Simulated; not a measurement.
**4 H2O + 1 Na + 1 Cl in a periodic box: molecular dynamics**

Purpose: to see how the packed molecules move, order and perhaps react. The start is relaxed first. Runs: 300 steps of 0.5 fs under a Langevin thermostat at 400 K; 400 steps of 0.5 fs at constant energy, with velocities drawn for 400 K. The molecules were packed at random to 1.321 g/cm³.

Method: DFT PBE+D3(BJ), plane waves, PAW, scalar-relativistic, no spin polarisation.

## Step 1: The starting structure

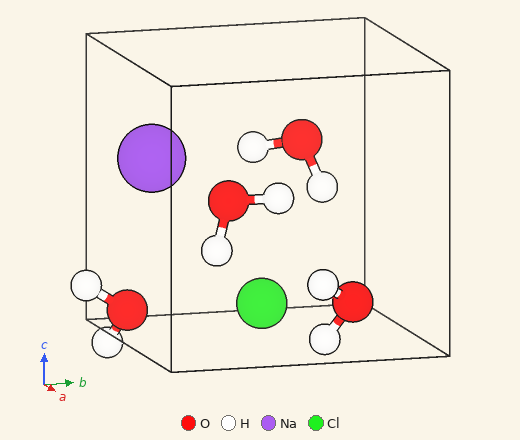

The starting structure, seen slightly off an axis (oxygen red, hydrogen white, sodium purple, chlorine green). Each atom of the cell is drawn once.

Structure file:

```xyz
14
Lattice="5.4737 0.0000 0.0000 0.0000 5.4737 0.0000 0.0000 0.0000 5.4737" Properties=species:S:1:pos:R:3 pbc="T T T"
O     1.5456    2.1836    2.3386
H     2.0411    3.0104    2.4334
H     1.7526    1.8882    1.4397
O     3.2131    4.1159    0.6037
H     2.8028    3.6902   -0.1634
H     3.6699    3.3920    1.0569
O     0.6348    0.4701    0.1773
H     0.0217    0.2653   -0.5440
H     0.6646   -0.3459    0.6983
O     0.2916    4.0046    3.1790
H     0.5628    4.3243    2.3059
H    -0.2152    3.2017    2.9875
Na    3.2671    0.1461    3.5891
Cl    0.4862    3.1589    0.1270
```

## Step 2: Relaxing the start

input.yaml

```yaml
accuracy: low
crystal:
  lattice:
    - [5.473704, 0.0, 0.0]
    - [0.0, 5.473704, 0.0]
    - [0.0, 0.0, 5.473704]
  atoms:
    - { symbol: O, position: [0.2823599, 0.3989233, 0.4272344] }
    - { symbol: H, position: [0.3728845, 0.5499719, 0.4445689] }
    - { symbol: H, position: [0.3201806, 0.3449555, 0.2630152] }
    - { symbol: O, position: [0.5870022, 0.7519462, 0.1102955] }
    - { symbol: H, position: [0.5120453, 0.6741704, -0.0298588] }
    - { symbol: H, position: [0.6704649, 0.6196981, 0.1930922] }
    - { symbol: O, position: [0.1159769, 0.0858817, 0.0323918] }
    - { symbol: H, position: [0.0039676, 0.0484649, -0.0993837] }
    - { symbol: H, position: [0.1214136, -0.0631845, 0.1275789] }
    - { symbol: O, position: [0.0532668, 0.731606, 0.5807789] }
    - { symbol: H, position: [0.1028172, 0.7900186, 0.4212685] }
    - { symbol: H, position: [-0.0393192, 0.5849275, 0.5457917] }
    - { symbol: Na, position: [0.596868, 0.0266962, 0.6556967] }
    - { symbol: Cl, position: [0.0888186, 0.5771097, 0.0232054] }
basis:
  ecutwfc: 420.0
kpoints:
  mp_grid: { grid: [1, 1, 1] }
hamiltonian:
  xc: pbe
  dispersion: d3bj
scf:
  occupations: { method: fermi_dirac, width: 0.02 }
  lower_state_search: "off"
relax:
  f_tol: 0.3
  max_steps: 15
  adjacent_minimum: "off"
output:
  write_density: true
  write_potential: true
  elf: true
  volumetric_format: npy
```

The run is started by

```
> dft run input.yaml --threads 1 --pin off --max-ram 3072MiB --backend cpu --events-out ev --progress --plain --runs-dir out
```

Output, cut to the lines that bear on the results:

```text
Warning: RAYON_NUM_THREADS=1 ignored (pool sized by the plan → 1); use --threads N
[...]
Pseudopotentials: kind: paw
Pseudopotential: O, paw, valence charge 6, recommended cutoff 420 eV (normal), O.paw
Pseudopotential: H, paw, valence charge 1, recommended cutoff 420 eV (normal), H.paw
Pseudopotential: Na, paw, valence charge 9, recommended cutoff 420 eV (normal), Na.paw
Pseudopotential: Cl, paw, valence charge 7, recommended cutoff 420 eV (normal), Cl.paw
Functional definition: PBE
[...]
Crystal: 14 atoms, lattice volume = 164.000 Å³
Basis set: ecut = 420 eV, 3191 PW (Γ), exchange–correlation on 80×80×80 points (8 copies of the dense FFT grid, shifted against one another)
[...]
Space group: P1 (ITA 1), of the structure as read, at distance tolerance 5.5e-5 Å
k-points: 1
[...]
SCF iter   1: F=—  HF=-4962.674112 eV  |F-HF|=—  |Δ(HF+E_count)|=         —  Δρ=1.08e-2  dr2=2.42e-1  ethr=1.77e-3  ⟨swp⟩=6.0  Hψ=185  notcnv=0  defer=4
[...]
relax step   1: F+E_penalty+E_count = -4962.60389729 eV  Δ(F+E_penalty+E_count) = +0.000e0 eV  max|allowed force component| = 3.131e0 eV/Å  Δτ_max = 0.0000 Å  (7 SCF iters, dr2 threshold 1.00e-4 eV, accepted)
[...]
relax step   5: F+E_penalty+E_count = -4966.68737785 eV  Δ(F+E_penalty+E_count) = -6.797e-1 eV  max|allowed force component| = 1.176e0 eV/Å  Δτ_max = 0.1907 Å  (6 SCF iters, dr2 threshold 1.00e-4 eV, accepted)
[...]
relax step   6: F+E_penalty+E_count = -4967.15568599 eV  Δ(F+E_penalty+E_count) = -4.683e-1 eV  max|allowed force component| = 1.106e0 eV/Å  Δτ_max = 0.1951 Å  (6 SCF iters, dr2 threshold 1.00e-4 eV, accepted)
```

## Step 3: The output, continued: start relaxed

Output, continued:

```text
iter 1 solved again at ethr=5.45e-4 eV; its pass at ethr=3.10e-3 eV (dr2=2.62e-1 eV) is discarded
SCF iter   1: F=—  HF=-4967.484800 eV  |F-HF|=—  |Δ(HF+E_count)|=         —  Δρ=2.40e-2  dr2=2.67e-1  ethr=5.45e-4  ⟨swp⟩=1.0  Hψ=164  notcnv=0  defer=7
preconditioner: auto → Resta (q_TF=auto, 2.223 Å⁻¹)  ε∞=2.2  [insulator: Δε(μ)=4.033 eV  Ē_g=18.237 eV  σ=0.020 eV  W_gap=1.00  n_scr=26 (ndim 8)  ℏωp=19.7 eV  f_vac=0.244  D(μ)=0.00/eV (n_scr^D=0)  ε∞_Penn≈2.2]
SCF iter   2: F=—  HF=-4967.490598 eV  |F-HF|=—  |Δ(HF+E_count)|=   5.80e-3  Δρ=1.24e-2  dr2=6.98e-2  ethr=5.45e-4  ⟨swp⟩=2.0  Hψ=34  notcnv=0  defer=7
SCF iter   3: F=—  HF=-4967.505132 eV  |F-HF|=—  |Δ(HF+E_count)|=   1.45e-2  Δρ=3.50e-3  dr2=1.45e-2  ethr=1.45e-4  ⟨swp⟩=2.0  Hψ=49  notcnv=0  defer=8
SCF iter   4: F=—  HF=-4967.501680 eV  |F-HF|=—  |Δ(HF+E_count)|=   3.45e-3  Δρ=5.83e-4  dr2=3.81e-4  ethr=3.02e-5  ⟨swp⟩=2.0  Hψ=66  notcnv=0  defer=9
SCF iter   5: F=—  HF=-4967.501819 eV  |F-HF|=—  |Δ(HF+E_count)|=   1.39e-4  Δρ=1.59e-4  dr2=4.48e-5  ethr=7.93e-7  ⟨swp⟩=2.0  Hψ=45  notcnv=0  defer=9
SCF iter   6: F=-4967.501841 eV  HF=-4967.501845 eV  |F-HF|=3.64e-6  |Δ(HF+E_count)|=   2.56e-5  Δρ=7.97e-5  dr2=6.63e-6  ethr=9.34e-8  ⟨swp⟩=11.0  Hψ=286  notcnv=0
SCF 7 converged in 6 iterations: F = -4967.501841 eV  dr2 = 6.63e-6
relax step   7: F+E_penalty+E_count = -4967.50184102 eV  Δ(F+E_penalty+E_count) = -3.462e-1 eV  max|allowed force component| = 9.082e-1 eV/Å  Δτ_max = 0.1950 Å  (6 SCF iters, dr2 threshold 1.00e-4 eV, accepted)
iter 1 solved again at ethr=7.67e-4 eV; its pass at ethr=3.10e-3 eV (dr2=3.68e-1 eV) is discarded
SCF iter   1: F=—  HF=-4967.798091 eV  |F-HF|=—  |Δ(HF+E_count)|=         —  Δρ=2.70e-2  dr2=3.71e-1  ethr=7.67e-4  ⟨swp⟩=1.0  Hψ=185  notcnv=0  defer=1
preconditioner: auto → Resta (q_TF=auto, 2.223 Å⁻¹)  ε∞=2.2  [insulator: Δε(μ)=4.326 eV  Ē_g=18.277 eV  σ=0.020 eV  W_gap=1.00  n_scr=26 (ndim 8)  ℏωp=19.7 eV  f_vac=0.245  D(μ)=0.00/eV (n_scr^D=0)  ε∞_Penn≈2.2]
SCF iter   2: F=—  HF=-4967.776586 eV  |F-HF|=—  |Δ(HF+E_count)|=   2.15e-2  Δρ=1.40e-2  dr2=9.74e-2  ethr=7.67e-4  ⟨swp⟩=2.0  Hψ=34  notcnv=0  defer=1
SCF iter   3: F=—  HF=-4967.780937 eV  |F-HF|=—  |Δ(HF+E_count)|=   4.35e-3  Δρ=1.91e-3  dr2=3.99e-3  ethr=2.03e-4  ⟨swp⟩=2.0  Hψ=57  notcnv=0  defer=4
SCF iter   4: F=—  HF=-4967.779968 eV  |F-HF|=—  |Δ(HF+E_count)|=   9.69e-4  Δρ=5.84e-4  dr2=3.85e-4  ethr=8.30e-6  ⟨swp⟩=2.0  Hψ=61  notcnv=0  defer=9
SCF iter   5: F=—  HF=-4967.779987 eV  |F-HF|=—  |Δ(HF+E_count)|=   1.93e-5  Δρ=1.55e-4  dr2=3.89e-5  ethr=2.08e-7  ⟨swp⟩=11.0  Hψ=282  notcnv=0
SCF iter   6: F=-4967.780001 eV  HF=-4967.780004 eV  |F-HF|=3.17e-6  |Δ(HF+E_count)|=   1.68e-5  Δρ=6.81e-5  dr2=6.13e-6  ethr=8.10e-8  ⟨swp⟩=11.0  Hψ=283  notcnv=0
SCF 8 converged in 6 iterations: F = -4967.780001 eV  dr2 = 6.13e-6
relax step   8: F+E_penalty+E_count = -4967.78000091 eV  Δ(F+E_penalty+E_count) = -2.782e-1 eV  max|allowed force component| = 9.052e-1 eV/Å  Δτ_max = 0.2000 Å  (6 SCF iters, dr2 threshold 1.00e-4 eV, accepted)
iter 1 solved again at ethr=7.12e-4 eV; its pass at ethr=3.10e-3 eV (dr2=3.42e-1 eV) is discarded
SCF iter   1: F=—  HF=-4968.056586 eV  |F-HF|=—  |Δ(HF+E_count)|=         —  Δρ=2.44e-2  dr2=3.47e-1  ethr=7.12e-4  ⟨swp⟩=1.0  Hψ=166  notcnv=0  defer=7
preconditioner: auto → Resta (q_TF=auto, 2.223 Å⁻¹)  ε∞=2.1  [insulator: Δε(μ)=4.533 eV  Ē_g=18.358 eV  σ=0.020 eV  W_gap=1.00  n_scr=26 (ndim 8)  ℏωp=19.7 eV  f_vac=0.249  D(μ)=0.00/eV (n_scr^D=0)  ε∞_Penn≈2.1]
SCF iter   2: F=—  HF=-4968.009963 eV  |F-HF|=—  |Δ(HF+E_count)|=   4.66e-2  Δρ=1.24e-2  dr2=8.58e-2  ethr=7.12e-4  ⟨swp⟩=3.0  Hψ=55  notcnv=0  defer=7
SCF iter   3: F=—  HF=-4968.004962 eV  |F-HF|=—  |Δ(HF+E_count)|=   5.00e-3  Δρ=3.09e-3  dr2=1.11e-2  ethr=1.79e-4  ⟨swp⟩=2.0  Hψ=67  notcnv=0  defer=8
SCF iter   4: F=—  HF=-4968.002077 eV  |F-HF|=—  |Δ(HF+E_count)|=   2.89e-3  Δρ=4.59e-4  dr2=2.74e-4  ethr=2.32e-5  ⟨swp⟩=2.0  Hψ=54  notcnv=0  defer=8
SCF iter   5: F=—  HF=-4968.002178 eV  |F-HF|=—  |Δ(HF+E_count)|=   1.01e-4  Δρ=1.49e-4  dr2=2.93e-5  ethr=5.70e-7  ⟨swp⟩=2.0  Hψ=50  notcnv=0  defer=8
SCF iter   6: F=-4968.002185 eV  HF=-4968.002188 eV  |F-HF|=3.02e-6  |Δ(HF+E_count)|=   9.92e-6  Δρ=6.84e-5  dr2=6.06e-6  ethr=6.11e-8  ⟨swp⟩=11.0  Hψ=284  notcnv=0
SCF 9 converged in 6 iterations: F = -4968.002185 eV  dr2 = 6.06e-6
relax step   9: F+E_penalty+E_count = -4968.00218455 eV  Δ(F+E_penalty+E_count) = -2.222e-1 eV  max|allowed force component| = 9.820e-1 eV/Å  Δτ_max = 0.1948 Å  (6 SCF iters, dr2 threshold 1.00e-4 eV, accepted)
iter 1 solved again at ethr=6.62e-4 eV; its pass at ethr=3.10e-3 eV (dr2=3.18e-1 eV) is discarded
SCF iter   1: F=—  HF=-4968.194579 eV  |F-HF|=—  |Δ(HF+E_count)|=         —  Δρ=2.28e-2  dr2=3.21e-1  ethr=6.62e-4  ⟨swp⟩=1.0  Hψ=185  notcnv=0
preconditioner: auto → Resta (q_TF=auto, 2.223 Å⁻¹)  ε∞=2.1  [insulator: Δε(μ)=4.644 eV  Ē_g=18.399 eV  σ=0.020 eV  W_gap=1.00  n_scr=26 (ndim 8)  ℏωp=19.7 eV  f_vac=0.255  D(μ)=0.00/eV (n_scr^D=0)  ε∞_Penn≈2.1]
SCF iter   2: F=—  HF=-4968.142710 eV  |F-HF|=—  |Δ(HF+E_count)|=   5.19e-2  Δρ=1.16e-2  dr2=7.99e-2  ethr=6.62e-4  ⟨swp⟩=3.0  Hψ=54  notcnv=0
SCF iter   3: F=—  HF=-4968.136232 eV  |F-HF|=—  |Δ(HF+E_count)|=   6.48e-3  Δρ=3.31e-3  dr2=1.27e-2  ethr=1.66e-4  ⟨swp⟩=2.0  Hψ=75  notcnv=0  defer=8
SCF iter   4: F=—  HF=-4968.132912 eV  |F-HF|=—  |Δ(HF+E_count)|=   3.32e-3  Δρ=4.73e-4  dr2=2.67e-4  ethr=2.66e-5  ⟨swp⟩=2.0  Hψ=56  notcnv=0  defer=8
SCF iter   5: F=—  HF=-4968.132998 eV  |F-HF|=—  |Δ(HF+E_count)|=   8.58e-5  Δρ=1.52e-4  dr2=2.59e-5  ethr=2.08e-7  ⟨swp⟩=10.0  Hψ=274  notcnv=0
SCF iter   6: F=-4968.133002 eV  HF=-4968.133003 eV  |F-HF|=9.68e-7  |Δ(HF+E_count)|=   5.79e-6  Δρ=6.00e-5  dr2=4.80e-6  ethr=5.40e-8  ⟨swp⟩=11.0  Hψ=283  notcnv=0
SCF 10 converged in 6 iterations: F = -4968.133002 eV  dr2 = 4.80e-6
relax step  10: F+E_penalty+E_count = -4968.13300234 eV  Δ(F+E_penalty+E_count) = -1.308e-1 eV  max|allowed force component| = 5.074e-1 eV/Å  Δτ_max = 0.2000 Å  (6 SCF iters, dr2 threshold 1.00e-4 eV, accepted)
iter 1 solved again at ethr=6.09e-4 eV; its pass at ethr=3.10e-3 eV (dr2=2.93e-1 eV) is discarded
SCF iter   1: F=—  HF=-4968.241454 eV  |F-HF|=—  |Δ(HF+E_count)|=         —  Δρ=2.32e-2  dr2=2.97e-1  ethr=6.09e-4  ⟨swp⟩=1.0  Hψ=160  notcnv=0  defer=8
preconditioner: auto → Resta (q_TF=auto, 2.223 Å⁻¹)  ε∞=2.1  [insulator: Δε(μ)=4.731 eV  Ē_g=18.440 eV  σ=0.020 eV  W_gap=1.00  n_scr=26 (ndim 8)  ℏωp=19.7 eV  f_vac=0.255  D(μ)=0.00/eV (n_scr^D=0)  ε∞_Penn≈2.1]
SCF iter   2: F=—  HF=-4968.204188 eV  |F-HF|=—  |Δ(HF+E_count)|=   3.73e-2  Δρ=1.16e-2  dr2=7.15e-2  ethr=6.09e-4  ⟨swp⟩=3.0  Hψ=54  notcnv=0  defer=8
SCF iter   3: F=—  HF=-4968.202989 eV  |F-HF|=—  |Δ(HF+E_count)|=   1.20e-3  Δρ=3.07e-3  dr2=1.08e-2  ethr=1.49e-4  ⟨swp⟩=2.0  Hψ=75  notcnv=0  defer=8
SCF iter   4: F=—  HF=-4968.200317 eV  |F-HF|=—  |Δ(HF+E_count)|=   2.67e-3  Δρ=4.87e-4  dr2=3.13e-4  ethr=2.25e-5  ⟨swp⟩=2.0  Hψ=56  notcnv=0  defer=8
SCF iter   5: F=—  HF=-4968.200403 eV  |F-HF|=—  |Δ(HF+E_count)|=   8.59e-5  Δρ=1.50e-4  dr2=3.11e-5  ethr=6.53e-7  ⟨swp⟩=2.0  Hψ=50  notcnv=0  defer=8
SCF iter   6: F=—  HF=-4968.200411 eV  |F-HF|=—  |Δ(HF+E_count)|=   7.85e-6  Δρ=8.06e-5  dr2=8.34e-6  ethr=6.49e-8  ⟨swp⟩=2.0  Hψ=47  notcnv=0  defer=8
SCF iter   7: F=—  HF=-4968.200410 eV  |F-HF|=—  |Δ(HF+E_count)|=   4.97e-7  Δρ=1.66e-5  dr2=3.36e-7  ethr=1.74e-8  ⟨swp⟩=2.0  Hψ=47  notcnv=0  defer=8
SCF iter   8: F=-4968.200410 eV  HF=-4968.200410 eV  |F-HF|=6.72e-10  |Δ(HF+E_count)|=   4.30e-9  Δρ=4.35e-6  dr2=2.19e-8  ethr=2.08e-10  ⟨swp⟩=10.0  Hψ=220  notcnv=0
SCF 11 converged in 8 iterations: F = -4968.200410 eV  dr2 = 2.19e-8
relax step  11: F+E_penalty+E_count = -4968.20041028 eV  Δ(F+E_penalty+E_count) = -6.741e-2 eV  max|allowed force component| = 1.744e-1 eV/Å  Δτ_max = 0.2000 Å  (8 SCF iters, accepted)
NSCF: frozen V_eff on 1 k-points
the band table was solved once a step of the walk had ended and its energy, with any forces and stress, was formed, with the checks that follow a solve (224 applications of the Hamiltonian). They found nothing against the state; the energy, forces and stress were not computed again (output.eigenvalues in the input reference)
SCF converged after 8 iterations
Free energy (F): -4968.200410 eV
Harris-Foulkes:  -4968.200410 eV  (|F-HF|=6.72e-10)
Internal energy: -4968.200410 eV  (E = F + TS)
E sigma→0 (E₀):  -4968.200410 eV
Fermi energy:    0.788977 eV
--- Per-component energies (eV) ---
  E_band       = -549.944883
  E_kinetic    = 1096.526713
  E_local      = -4260.533435  (includes V_loc(G=0)·N_el)
  E_nonlocal   = 350.102785
  E_hartree    = 1545.628979
  E_xc         = -511.585590
  E_vxc        = -639.265098  (∫ρ·V_xc dr)
  E_paw        = -1561.815857  (= ΣΔE_a)
  E_vpaw       = -188.034094  (= ΣTr[D̂ρ^β])
  E_aug_tail   = 0.000603  (compensation charges beyond the density's cutoff)
  E_ewald      = -1625.741301
  E_disp       = -0.783307  (pairwise vdW)
  E_smearing   = -0.000000  (= −TS)
  E_closure    = 0.000000  (closes the sum)
  Σ components = -4968.200410   (vs F -4968.200410, Δ=0.00e0)
--- Forces (eV/Å), atoms counted from 1 ---
  atom   1  O      0.00469367     0.14697653    -0.04444440
  atom   2  H     -0.06427856    -0.10333945    -0.02831180
  atom   3  H      0.02907700     0.05906324     0.06377670
  atom   4  O      0.03034633    -0.17443268    -0.08607380
  atom   5  H      0.02871589     0.07208154     0.12994994
  atom   6  H     -0.09403508     0.07583596     0.07651336
  atom   7  O     -0.16099015    -0.04493302    -0.08781227
  atom   8  H      0.13579782    -0.09578414     0.03658975
  atom   9  H      0.04771996     0.05125897    -0.01330365
  atom  10  O      0.03761255    -0.05615141    -0.02384643
  atom  11  H      0.01815289    -0.01319254     0.05072890
  atom  12  H     -0.01599581     0.06100491    -0.04114128
  atom  13  Na    -0.05212679     0.01214919     0.00799417
  atom  14  Cl     0.05531810     0.00944627    -0.04067655
  max |Σ_I F_I| component: 5.74e-5 eV/Å
--- Band table (eV) ---
  k-point 0: bands = ["-50.2340", "-22.2075", "-22.1833", "-22.1357", "-20.5086", "-20.0236", "-19.8957", "-19.5275", "-13.6763", "-8.4561", "-7.9280", "-7.7618", "-7.4583", "-4.9954", "-4.6690", "-4.4340", "-4.3366", "-2.6672", "-2.2821", "-2.2064", "-2.0485", "-1.8959", "-1.8658", "-1.5753", "3.1532", "6.3026", "6.8066", "7.8158", "8.2153", "8.3313", "8.9367", "9.0283", "9.1362", "9.4759", "10.3440", "10.5591", "11.1335", "11.4256"]
--- Relaxed structure (11 steps of the walk, 11 accepted, 0 SCFs on fresh bases) ---
  F+E_penalty+E_count = -4968.20041028 eV   max|allowed force component| = 1.744e-1 eV/Å
  atoms:
    - { symbol: O, position: [0.3323191784702864, 0.296250779356849, 0.46329193008153974] }
    - { symbol: H, position: [0.4135727805594213, 0.4481698620338593, 0.4089736237901511] }
    - { symbol: H, position: [0.25909720103206235, 0.2336629466133366, 0.3130093298277394] }
    - { symbol: O, position: [0.5228580053890285, 0.7069524098797124, 0.2627558777943881] }
    - { symbol: H, position: [0.3895915298431782, 0.684913002646189, 0.1445784961110644] }
    - { symbol: H, position: [0.6729601064636812, 0.6529215096775465, 0.1757157857624404] }
    - { symbol: O, position: [0.29760482401134575, 0.06307347868704273, -0.05539916948265229] }
    - { symbol: H, position: [0.2081221251684728, 0.1988168498003439, -0.13128712732512926] }
    - { symbol: H, position: [0.17565477035845908, -0.06849143704923744, -0.04414942075895668] }
    - { symbol: O, position: [-0.032292658207371254, 0.8574864685117679, 0.5305190052434731] }
    - { symbol: H, position: [-0.01067200884369272, 0.7773461707302051, 0.371779835630982] }
    - { symbol: H, position: [-0.0037822165586675043, 0.7276976917289409, 0.6528779709748556] }
    - { symbol: Na, position: [0.5629098854734068, -0.019699338624565195, 0.5978919389654155] }
    - { symbol: Cl, position: [0.0008033768403890821, 0.562085106008009, 0.0051175233846888855] }
```

Run time: 15 s. Hardware: 1 thread of Arm Neoverse V1, shared host; peak memory 0.32 GiB.

The steps of the relaxation:

```tsv
step	energy from step 1 (eV/cell)	largest force component (eV/Å)
1	0.0000	3.1306
2	-1.3999	1.7849
3	-2.4255	1.8456
4	-3.4038	1.3165
5	-4.0835	1.1758
6	-4.5518	1.1061
7	-4.8979	0.9082
8	-5.1761	0.9052
9	-5.3983	0.9820
10	-5.5291	0.5074
11	-5.5965	0.1744
```

Step 1 is the start.

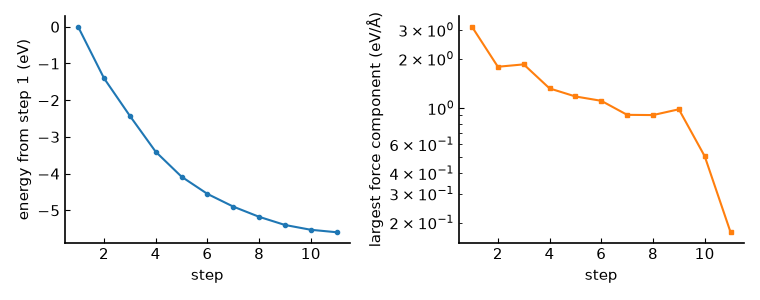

How energy and force went from step to step.

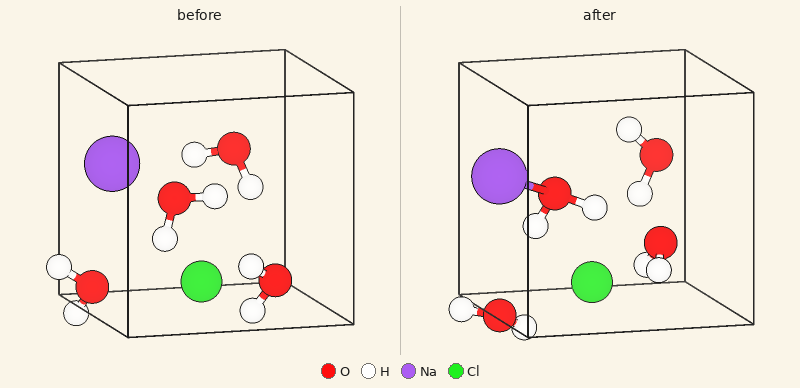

Before and after, at one scale. Each atom of the cell is drawn once.

The atom that moved most is H8, by 1.40 Å.

## Step 4: Run 1

300 steps of 0.5 fs under a Langevin thermostat at 400 K, from the relaxed start.

input.yaml

```yaml
accuracy: low
crystal:
  lattice:
    - [5.473704, 0.0, 0.0]
    - [0.0, 5.473704, 0.0]
    - [0.0, 0.0, 5.473704]
  atoms:
    - { symbol: O, position: [0.33231918, 0.29625078, 0.46329193] }
    - { symbol: H, position: [0.41357278, 0.44816986, 0.40897362] }
    - { symbol: H, position: [0.2590972, 0.23366295, 0.31300933] }
    - { symbol: O, position: [0.52285801, 0.70695241, 0.26275588] }
    - { symbol: H, position: [0.38959153, 0.684913, 0.1445785] }
    - { symbol: H, position: [0.67296011, 0.65292151, 0.17571579] }
    - { symbol: O, position: [0.29760482, 0.06307348, -0.05539917] }
    - { symbol: H, position: [0.20812213, 0.19881685, -0.13128713] }
    - { symbol: H, position: [0.17565477, -0.06849144, -0.04414942] }
    - { symbol: O, position: [-0.03229266, 0.85748647, 0.53051901] }
    - { symbol: H, position: [-0.01067201, 0.77734617, 0.37177984] }
    - { symbol: H, position: [-0.00378222, 0.72769769, 0.65287797] }
    - { symbol: Na, position: [0.56290989, -0.01969934, 0.59789194] }
    - { symbol: Cl, position: [0.00080338, 0.56208511, 0.00511752] }
basis:
  ecutwfc: 420.0
kpoints:
  mp_grid: { grid: [1, 1, 1] }
hamiltonian:
  xc: pbe
  dispersion: d3bj
scf:
  occupations: { method: fermi_dirac, width: 0.02 }
  lower_state_search: "off"
md:
  timestep: 0.5
  n_steps: 300
  ensemble: nvt_langevin
  temperature: 400.0
  initial_velocities: maxwell_boltzmann
  seed: 352366
  friction: 0.02
```

The run is started by

```
> dft run input.yaml --threads 1 --pin off --max-ram 3072MiB --backend cpu --events-out ev --progress --plain --runs-dir out
```

Output, cut to the lines that bear on the results:

```text
Warning: md: disabling space-group detection — thermal motion breaks the input geometry's symmetry, so no spatial operation reduces the k-mesh or symmetrises the density; time reversal is kept, so that k and −k are solved as one point where they differ and the mesh holds both, and exact [...]
Warning: RAYON_NUM_THREADS=1 ignored (pool sized by the plan → 1); use --threads N
[...]
[... 3 set-up lines as earlier in the session ...]
[...]
md step     3: t =     1.50 fs  T =   320.1 K  F+E_penalty+E_count = -4968.11718390 eV  E_kin = 0.579188 eV  (7 SCF iters)
[...]
md step     6: t =     3.00 fs  T =   276.8 K  F+E_penalty+E_count = -4968.05856107 eV  E_kin = 0.500972 eV  (6 SCF iters)
[...]
md step     9: t =     4.50 fs  T =   279.1 K  F+E_penalty+E_count = -4968.08021021 eV  E_kin = 0.504993 eV  (6 SCF iters)
[...]
md step    12: t =     6.00 fs  T =   274.9 K  F+E_penalty+E_count = -4968.01024606 eV  E_kin = 0.497494 eV  (6 SCF iters)
md step    13: t =     6.50 fs  T =   278.2 K  F+E_penalty+E_count = -4967.99464289 eV  E_kin = 0.503511 eV  (6 SCF iters)
md step    14: t =     7.00 fs  T =   264.8 K  F+E_penalty+E_count = -4967.98817665 eV  E_kin = 0.479109 eV  (5 SCF iters)
```

[end of part 1 of 3]
